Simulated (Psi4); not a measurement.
# Energy and gradient calculation of C$_{3}$H$_{7}$I (charge +1) (part 1 of 2)

The run: energy and gradient calculation of C$_{3}$H$_{7}$I, charge +1, multiplicity 2. Method and program: TPSSh/def2-SVP, UKS, core potentials def2 (Psi4 1.11).

The geometry is that of the parent species in another charge or spin state. The geometry comes from this level: PBE0-D4/def2-TZVP.

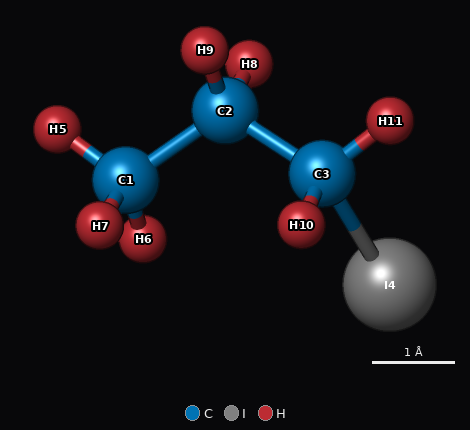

Fig. 1: The input geometry (ball-and-stick view, seen at a tilt; atoms are numbered from 1 in the order of the input).

**Key numbers**

```csv
quantity,value
outcome,converged
total energy,−415.729458 hartree
basis functions,103
largest force,1.176 eV/Å
⟨S²⟩,0.752
hardware,"1 thread of AMD EPYC (Zen 5), 16 GiB of memory available, shared host"
wall time,2.9 min
peak memory,0.75 GiB
```

**Input (input.inp)**
```
memory 1.6 GB

molecule {
  1 2
  C     -0.125200     1.299500    -0.133500
  C      0.263600    -0.096100    -0.582400
  C      0.133400    -1.155500     0.486200
  I     -1.903200    -1.498100     1.094200
  H      0.037200     2.024800    -0.933000
  H     -1.178800     1.342200     0.150800
  H      0.467000     1.614400     0.730200
  H     -0.318100    -0.389200    -1.461100
  H      1.316300    -0.099900    -0.895100
  H      0.654300    -0.885400     1.403800
  H      0.478900    -2.129600     0.148100
  units angstrom
  symmetry c1
  no_reorient
  no_com
}

set reference uks
set puream true
set e_convergence 1e-09
set d_convergence 1e-08
set scf_type pk
set dft_radial_points 99
set dft_spherical_points 590
set maxiter 200

result, w = gradient('tpssh/def2-SVP', return_wfn=True)
oeprop(w, 'DIPOLE', 'MULLIKEN_CHARGES', 'MAYER_INDICES', title='TPSSH')
```

Launched with:
```bash
psi4 -n 1 input.inp input.out
```

**The program's output**
```
Psi4 1.11 release

gradient() will perform analytic gradient computation.

   => Loading Basis Set <=

    Name: DEF2-SVP
    Role: ORBITAL
    Keyword: BASIS

    !!!  WARNING: ECP capability is in beta. Please check occupations closely.  !!!

         ---------------------------------------------------------
                                   SCF
                              UKS Reference
                        1 Threads,   1525 MiB Core
         ---------------------------------------------------------

  ==> Geometry <==

    Molecular point group: c1
    Full point group: C1

    Geometry (in Angstrom), charge = 1, multiplicity = 2:

       Center              X                  Y                   Z               Mass
    ------------   -----------------  -----------------  -----------------  -----------------
         C           -0.125200000000     1.299500000000    -0.133500000000    12.000000000000
         C            0.263600000000    -0.096100000000    -0.582400000000    12.000000000000
         C            0.133400000000    -1.155500000000     0.486200000000    12.000000000000
         I           -1.903200000000    -1.498100000000     1.094200000000   126.904471900000
         H            0.037200000000     2.024800000000    -0.933000000000     1.007825032230
         H           -1.178800000000     1.342200000000     0.150800000000     1.007825032230
         H            0.467000000000     1.614400000000     0.730200000000     1.007825032230
         H           -0.318100000000    -0.389200000000    -1.461100000000     1.007825032230
         H            1.316300000000    -0.099900000000    -0.895100000000     1.007825032230
         H            0.654300000000    -0.885400000000     1.403800000000     1.007825032230
         H            0.478900000000    -2.129600000000     0.148100000000     1.007825032230

  Running in c1 symmetry.

  Rotational constants: A =      0.34914  B =      0.01819  C =      0.01762 [cm^-1]
  Rotational constants: A =  10466.96162  B =    545.36078  C =    528.28075 [MHz]
  Nuclear repulsion =  189.033418188228637

  Charge       = 1
  Multiplicity = 2
  Electrons    = 49
  Nalpha       = 25
  Nbeta        = 24

  ==> Algorithm <==

  SCF Algorithm Type is PK.
  DIIS enabled.
  MOM disabled.
  Fractional occupation disabled.
  Guess Type is SAD.
  Energy threshold   = 1.00e-09
  Density threshold  = 1.00e-08
  Integral threshold = 1.00e-12

  ==> Primary Basis <==

  Basis Set: DEF2-SVP
    Blend: DEF2-SVP
    Number of shells: 49
    Number of basis functions: 103
    Number of Cartesian functions: 108
    Spherical Harmonics?: true
    Max angular momentum: 2

  Core potential: DEF2-SVP
    Number of shells: 4
    Number of ECP primitives: 29
    Number of ECP core electrons: 28
    Max angular momentum: 3

  ==> DFT Potential <==

   => LibXC <=

    Version 7.1.2

   => Composite Functional: TPSSH <=

    TPSSh Hyb-GGA Exchange-Correlation Functional

    Deriv               =              1
    GGA                 =           TRUE
    Meta                =           TRUE

    Exchange Hybrid     =           TRUE
    MP2 Hybrid          =          FALSE

   => Exchange Functionals <=

    0.9000   Tao, Perdew, Staroverov & Scuseria

   => Exact (HF) Exchange <=

    0.1000               HF

   => Correlation Functionals <=

    1.0000   Tao, Perdew, Staroverov & Scuseria

   => LibXC Density Thresholds  <==

    XC_HYB_MGGA_XC_TPSSH:  1.00E-15

   => Molecular Quadrature <=

    Radial Scheme          =       TREUTLER
    Pruning Scheme         =           NONE
    Nuclear Scheme         =       TREUTLER

    Blocking Scheme        =         OCTREE
    BS radius alpha        =              1
    Pruning alpha          =              1
    Radial Points          =             99
    Spherical Points       =            590
    Total Points           =         597715
    Total Blocks           =           4246
    Max Points             =            256
    Max Functions          =            103
    Weights Tolerance      =       1.00E-15

  ==> Integral Setup <==

  Using in-core PK algorithm.
   Calculation information:
      Number of atoms:                  11
      Number of AO shells:              49
      Number of primitives:             94
      Number of atomic orbitals:       108
      Number of basis functions:       103

      Integral cutoff                 1.00e-12
      Number of threads:                 1

  Performing in-core PK
  Using 28692092 doubles for integral storage.
  We computed 712320 shell quartets total.
  Whereas there are 750925 unique shell quartets.

  ==> DiskJK: Disk-Based J/K Matrices <==

    J tasked:                  Yes
    K tasked:                  Yes
    wK tasked:                  No
    Memory [MiB]:              858
    Schwarz Cutoff:          1E-12

  Cached 7.2% of DFT collocation blocks in 0.263 [GiB].

  Minimum eigenvalue in the overlap matrix is 2.7788760688E-03.
  Reciprocal condition number of the overlap matrix is 4.4058760987E-04.
    Using symmetric orthogonalization.

  ==> Pre-Iterations <==

  SCF Guess: Superposition of Atomic Densities via on-the-fly atomic UHF (no occupation information).

   -------------------------
    Irrep   Nso     Nmo
   -------------------------
     A        103     103
   -------------------------
    Total     103     103
   -------------------------

  ==> Iterations <==

                        Total Energy        Delta E     RMS |[F,P]|

   @UKS iter SAD:  -412.95094687430787   -4.12951e+02   0.00000e+00
   @UKS iter   1:  -415.40328752406322   -2.45234e+00   7.44446e-03 ADIIS/DIIS
   @UKS iter   2:  -414.61915509607888    7.84132e-01   1.20226e-02 ADIIS/DIIS
   @UKS iter   3:  -415.67551255061568   -1.05636e+00   2.68377e-03 ADIIS/DIIS
   @UKS iter   4:  -415.72562617812639   -5.01136e-02   6.25896e-04 ADIIS/DIIS
   @UKS iter   5:  -415.72681789990651   -1.19172e-03   4.77584e-04 ADIIS/DIIS
   @UKS iter   6:  -415.72822434975592   -1.40645e-03   1.00671e-04 ADIIS/DIIS
   @UKS iter   7:  -415.72833166957213   -1.07320e-04   4.23647e-05 DIIS
   @UKS iter   8:  -415.72838580383331   -5.41343e-05   2.43587e-05 DIIS
   @UKS iter   9:  -415.72844703634053   -6.12325e-05   2.15559e-05 DIIS
   @UKS iter  10:  -415.72852086966805   -7.38333e-05   2.17793e-05 DIIS
   @UKS iter  11:  -415.72863764185968   -1.16772e-04   2.10375e-05 DIIS
   @UKS iter  12:  -415.72874909577274   -1.11454e-04   2.02591e-05 DIIS
   @UKS iter  13:  -415.72922598658840   -4.76891e-04   7.68169e-05 DIIS
   @UKS iter  14:  -415.72838658591905    8.39401e-04   2.87045e-05 DIIS
   @UKS iter  15:  -415.72922973083934   -8.43145e-04   5.38437e-05 DIIS
   @UKS iter  16:  -415.72922475977367    4.97107e-06   3.02906e-05 DIIS
   @UKS iter  17:  -415.72934725357504   -1.22494e-04   4.67065e-05 DIIS
   @UKS iter  18:  -415.72926487659112    8.23770e-05   1.38593e-04 ADIIS/DIIS
   @UKS iter  19:  -415.72925377044658    1.11061e-05   1.42099e-04 ADIIS/DIIS
   @UKS iter  20:  -415.72926821923926   -1.44488e-05   1.36333e-04 ADIIS/DIIS
   @UKS iter  21:  -415.72940927714410   -1.41058e-04   5.95314e-05 DIIS
   @UKS iter  22:  -415.72942589057959   -1.66134e-05   5.47422e-05 DIIS
   @UKS iter  23:  -415.72945205765149   -2.61671e-05   2.41459e-05 DIIS
   @UKS iter  24:  -415.72945775671747   -5.69907e-06   5.70093e-06 DIIS
   @UKS iter  25:  -415.72945789701163   -1.40294e-07   3.83369e-06 DIIS
   @UKS iter  26:  -415.72945808806509   -1.91053e-07   6.34355e-07 DIIS
   @UKS iter  27:  -415.72945809161160   -3.54652e-09   1.37655e-07 DIIS
   @UKS iter  28:  -415.72945809402285   -2.41124e-09   6.39391e-08 DIIS
   @UKS iter  29:  -415.72945809460498   -5.82133e-10   2.28268e-08 DIIS
   @UKS iter  30:  -415.72945809464852   -4.35421e-11   3.62404e-09 DIIS
  Energy and wave function converged.

  ==> Post-Iterations <==

   Electrons on quadrature grid:
      Nalpha   =   24.9999999004 ; deviation = -9.959e-08
      Nbeta    =   23.9999998145 ; deviation = -1.855e-07
      Ntotal   =   48.9999997149 ; deviation = -2.851e-07

   @Spin Contamination Metric:   2.427442485E-03
   @S^2 Expected:                7.500000000E-01
   @S^2 Observed:                7.524274425E-01
   @S   Expected:                5.000000000E-01
   @S   Observed:                5.000000000E-01

    Orbital Energies [Eh]
    ---------------------

    Alpha Occupied:

       1A    -10.390666     2A    -10.316923     3A    -10.286956
       4A     -7.043564     5A     -5.084099     6A     -5.075409
       7A     -5.061086     8A     -2.159287     9A     -2.158326
      10A     -2.146356    11A     -2.139617    12A     -2.137322
      13A     -0.999871    14A     -0.927634    15A     -0.847872
      16A     -0.753745    17A     -0.658689    18A     -0.638103
      19A     -0.595976    20A     -0.568865    21A     -0.541448
      22A     -0.522310    23A     -0.514806    24A     -0.503253
      25A     -0.496525

    Alpha Virtual:

      26A     -0.267703    27A     -0.109701    28A     -0.073952
      29A     -0.062761    30A     -0.045505    31A     -0.035551
      32A     -0.016012    33A     -0.004635    34A      0.004712
      35A      0.047219    36A      0.073994    37A      0.092353
      38A      0.116871    39A      0.135528    40A      0.144034
      41A      0.158455    42A      0.169094    43A      0.201185
      44A      0.260020    45A      0.262180    46A      0.304686
      47A      0.332233    48A      0.373497    49A      0.403485
      50A      0.434443    51A      0.456931    52A      0.468277
      53A      0.493917    54A      0.511995    55A      0.527834
      56A      0.533252    57A      0.539914    58A      0.545192
      59A      0.578580    60A      0.608074    61A      0.659464
      62A      0.838272    63A      0.855466    64A      0.960551
      65A      0.989457    66A      1.105987    67A      1.201569
      68A      1.310197    69A      1.399838    70A      1.406199
      71A      1.530397    72A      1.547434    73A      1.565901
      74A      1.603574    75A      1.635818    76A      1.655160
      77A      1.667868    78A      1.686517    79A      1.698889
      80A      1.718966    81A      1.774599    82A      1.813154
      83A      1.884236    84A      1.943999    85A      2.059489
      86A      2.117522    87A      2.182995    88A      2.242563
      89A      2.273715    90A      2.378635    91A      2.409909
      92A      2.436221    93A      2.566411    94A      2.676458
      95A      2.738995    96A      2.771180    97A      2.831326
      98A      2.885344    99A      2.912268   100A     18.274711
     101A     18.320772   102A     18.595532   103A     55.582519

    Beta Occupied:

       1A    -10.390758     2A    -10.316809     3A    -10.286484
       4A     -7.039891     5A     -5.076415     6A     -5.073795
       7A     -5.059688     8A     -2.151966     9A     -2.151747
      10A     -2.140071    11A     -2.138195    12A     -2.134825
      13A     -0.989458    14A     -0.911052    15A     -0.840299
      16A     -0.751376    17A     -0.650544    18A     -0.634707
      19A     -0.593703    20A     -0.560906    21A     -0.524593
      22A     -0.514527    23A     -0.501312    24A     -0.486138

    Beta Virtual:

      25A     -0.449149    26A     -0.260341    27A     -0.107817
      28A     -0.071833    29A     -0.061073    30A     -0.042836
      31A     -0.032782    32A     -0.013163    33A     -0.002704
      34A      0.007153    35A      0.051393    36A      0.086267
      37A      0.117973    38A      0.131787    39A      0.148207
      40A      0.172333    41A      0.177627    42A      0.189472
      43A      0.208235    44A      0.262526    45A      0.266204
      46A      0.306929    47A      0.341724    48A      0.376559
      49A      0.408073    50A      0.436279    51A      0.457808
      52A      0.471353    53A      0.496153    54A      0.512715
      55A      0.529072    56A      0.534977    57A      0.540766
      58A      0.546989    59A      0.579921    60A      0.614226
      61A      0.664398    62A      0.839556    63A      0.857256
      64A      0.962182    65A      0.991172    66A      1.107761
      67A      1.202547    68A      1.310619    69A      1.400845
      70A      1.408178    71A      1.533097    72A      1.548033
      73A      1.567302    74A      1.604600    75A      1.636455
      76A      1.656229    77A      1.668951    78A      1.687740
      79A      1.700352    80A      1.719698    81A      1.775751
      82A      1.813829    83A      1.885434    84A      1.945435
      85A      2.060674    86A      2.118417    87A      2.183779
      88A      2.243357    89A      2.274734    90A      2.379430
      91A      2.411236    92A      2.437043    93A      2.568129
      94A      2.677378    95A      2.740449    96A      2.771846
      97A      2.832389    98A      2.886550    99A      2.912895
     100A     18.282393   101A     18.328257   102A     18.598590
     103A     55.584866

    Final Occupation by Irrep:
              A
    DOCC [    24 ]
    SOCC [     1 ]
    NA   [    25 ]
    NB   [    24 ]

  @UKS Final Energy:  -415.72945809464852

   => Energetics <=

    Nuclear Repulsion Energy =            189.0334181882286373
    One-Electron Energy =               -1039.8626099340719975
    Two-Electron Energy =                 471.9600507320981819
    DFT Exchange-Correlation Energy =     -36.8603170809033855
    Empirical Dispersion Energy =           0.0000000000000000
    VV10 Nonlocal Energy =                  0.0000000000000000
    Total Energy =                       -415.7294580946485212

  UHF NO Occupations:
  HONO-2 :   23  A 1.9996120
  HONO-1 :   24  A 1.9992922
  HONO-0 :   25  A 1.0000000
  LUNO+0 :   26  A 0.0007078
  LUNO+1 :   27  A 0.0003880
  LUNO+2 :   28  A 0.0000621
  LUNO+3 :   29  A 0.0000161

Computation Completed

Properties will be evaluated at   0.000000,   0.000000,   0.000000 [a0]

Properties computed using the SCF density matrix

 Multipole Moments:

 ------------------------------------------------------------------------------------
     Multipole            Electronic (a.u.)      Nuclear  (a.u.)        Total (a.u.)
 ------------------------------------------------------------------------------------

 L = 1.  Multiply by 2.5417464519 to convert [e a0] to [Debye]
 Dipole X            :         82.3520423          -84.0784507           -1.7264083
 Dipole Y            :         65.4923105          -67.4401680           -1.9478575
 Dipole Z            :        -46.2829704           47.4708651            1.1878947
 Magnitude           :                                                    2.8610712

 ------------------------------------------------------------------------------------

	total time  =        162 seconds =       2.70 minutes
```
